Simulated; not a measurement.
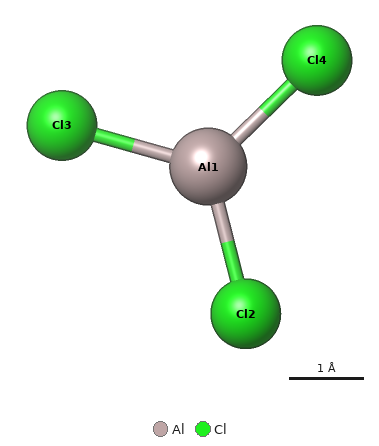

The input geometry of run A (ball-and-stick view, seen at a tilt; atoms are numbered from 1 in the order of the input). Sticks mark near contacts.

## What a change does: geometry relaxation on AlCl₃

System: AlCl₃, multiplicity 3.
Method of run A: UKS B3LYP-D4/def2-TZVP.

The geometry: B3LYP-D4/def2-TZVP start. Text and figures count atoms from 1; the logs count them from 0 in places.

**Input, run A**
```yaml
crystal:
  periodic: [false, false, false]
  atoms:
    - {symbol: Al, position_ang: [-0.000015, 0.000007, 0.000022]}
    - {symbol: Cl, position_ang: [-1.932212, -0.598736, 0.473846]}
    - {symbol: Cl, position_ang: [1.478150, -0.010081, 1.459970]}
    - {symbol: Cl, position_ang: [0.454078, 0.608810, -1.933828]}
basis:
  gaussian: {orbitals: def2-TZVP}
magnetization: {spin_polarized: true, initial_magnetization: 2}
hamiltonian: {xc: {name: B3LYP}, dispersion: d4}
scf: {lower_state_search: "off"}
output: {orbitals: {seedname: orbitals}}
relax: {f_tol: 0.02, max_steps: 100}
```

Command:
```bash
dft run in.yaml --threads 2 --pin off --events-out ev --progress --plain --max-ram 4352MiB
```

Hardware: 2 threads of Arm Neoverse V2, 23 GiB of memory available, shared host.

**Output, shortened to warnings, some set-up lines, iterations and results (run A)**
```
[...]
mean field evaluation 1: about -44166.8956 eV, gradient 1.2e1 eV
mean field evaluation 2: about -44167.1453 eV, gradient 1.0e1 eV
mean field evaluation 4: about -44167.5562 eV, gradient 3.7e-1 eV
mean field evaluation 8: about -44167.6547 eV, gradient 6.9e-2 eV
mean field evaluation 16: about -44167.6547 eV, gradient 9.5e-5 eV
[... 23 lines ...]
mean field evaluation 160: about -44169.7139 eV, gradient 1.0e-1 eV
relax step  20: F+E_penalty+E_count = -44170.06061102 eV  Δ(F+E_penalty+E_count) = -6.083e-2 eV  max|allowed force component| = 2.631e-1 eV/Å  Δτ_max = 0.1228 Å  (23 SCF …
relax step  21: F+E_penalty+E_count = -44170.06639202 eV  Δ(F+E_penalty+E_count) = -5.781e-3 eV  max|allowed force component| = 6.416e-2 eV/Å  Δτ_max = 0.0204 Å  (25 SCF …
relax step  22: F+E_penalty+E_count = -44170.06693125 eV  Δ(F+E_penalty+E_count) = -5.392e-4 eV  max|allowed force component| = 2.011e-2 eV/Å  Δτ_max = 0.0079 Å  (24 SCF …
relax step  23: F+E_penalty+E_count = -44170.06700843 eV  Δ(F+E_penalty+E_count) = -7.717e-5 eV  max|allowed force component| = 8.128e-3 eV/Å  Δτ_max = 0.0039 Å  (18 SCF …
Total energy: -44170.06726260 eV, -1623.2200323538 hartree
Atom 0 at     0.015941     0.746039     0.386060 Å, force    -0.008128    -0.002540    -0.002900 eV/Å
Atom 1 at    -1.688598    -0.738092    -0.045804 Å, force     0.005390     0.004880    -0.000351 eV/Å
Atom 2 at     1.577640    -0.163362     1.495063 Å, force     0.002596    -0.001309    -0.000418 eV/Å
Atom 3 at     0.095018     0.155415    -1.835310 Å, force     0.000142    -0.001032     0.003669 eV/Å
Dipole moment:    -0.221045     0.184445    -0.129702 e Å
Checks for a lower state left out: stability, starts, cluster_reference, orbital_swaps, neighbouring_geometries, increment
```

For run B the input was changed thus:
```diff
-magnetization: {spin_polarized: true, initial_magnetization: 2}
+magnetization: {spin_polarized: true, initial_magnetization: 4}
```

Predict how the results change.

With the same method and basis, run B lies 117.0 kcal/mol higher. The HOMO goes from −6.14 to −3.67 eV. The LUMO goes from −6.34 to −6.05 eV. Where the LUMO lies below the HOMO, the two belong to different spins, or the levels aren't filled from the bottom. The dipole moment goes from 1.52 to 0.36 D.

**Output, shortened to warnings, some set-up lines, iterations and results (run B)**
```
[...]
mean field evaluation 1: about -44159.2917 eV, gradient 1.3e1 eV
mean field evaluation 2: about -44143.9513 eV, gradient 4.2e1 eV
mean field evaluation 4: about -44157.1582 eV, gradient 2.1e1 eV
mean field evaluation 8: about -44160.9034 eV, gradient 5.3e-1 eV
mean field evaluation 16: about -44161.0785 eV, gradient 4.2e-3 eV
[... 17 lines ...]
relax step  14: F+E_penalty+E_count = -44164.95788523 eV  Δ(F+E_penalty+E_count) = -1.301e-1 eV  max|allowed force component| = 5.328e-1 eV/Å  Δτ_max = 0.1948 Å  (22 SCF …
relax step  15: F+E_penalty+E_count = -44164.97385487 eV  Δ(F+E_penalty+E_count) = -1.597e-2 eV  max|allowed force component| = 3.037e-1 eV/Å  Δτ_max = 0.1447 Å  (21 SCF …
relax step  16: F+E_penalty+E_count = -44164.97585806 eV  Δ(F+E_penalty+E_count) = -2.003e-3 eV  max|allowed force component| = 3.476e-1 eV/Å  Δτ_max = 0.1120 Å  (22 SCF …
mean field evaluation 160: about -44164.7065 eV, gradient 1.1e-6 eV
relax step  17: F+E_penalty+E_count = -44164.99328029 eV  Δ(F+E_penalty+E_count) = -1.742e-2 eV  max|allowed force component| = 1.987e-2 eV/Å  Δτ_max = 0.0425 Å  (23 SCF …
Total energy: -44164.99352059 eV, -1623.0335757738 hartree
Atom 0 at     1.476787     0.453446    -0.345958 Å, force     0.019871     0.005721    -0.003171 eV/Å
Atom 1 at    -1.672886    -0.513714     0.392127 Å, force     0.007240     0.003007    -0.004749 eV/Å
Atom 2 at     0.589728    -0.282763     1.667691 Å, force    -0.012346    -0.003188     0.000546 eV/Å
Atom 3 at    -0.393628     0.343031    -1.713849 Å, force    -0.014765    -0.005539     0.007374 eV/Å
Dipole moment:    -0.069753    -0.021406     0.016294 e Å
Checks for a lower state left out: stability, starts, cluster_reference, orbital_swaps, neighbouring_geometries, increment
```

**The two runs side by side**

| quantity | run A | run B |
| --- | --- | --- |
| outcome | converged | converged |
| total energy (hartree) | −1623.220032 | −1623.033576 |
| HOMO (eV) | −6.14 | −3.67 |
| LUMO (eV) | −6.34 | −6.05 |
| dipole moment (D) | 1.52 | 0.36 |
| ⟨S²⟩ | 2.005 | 6.008 |
| largest force (eV/Å) | 0.009 | 0.021 |
| basis functions | 148 | 148 |
| wall time (shared host) | 94 s | 83 s |
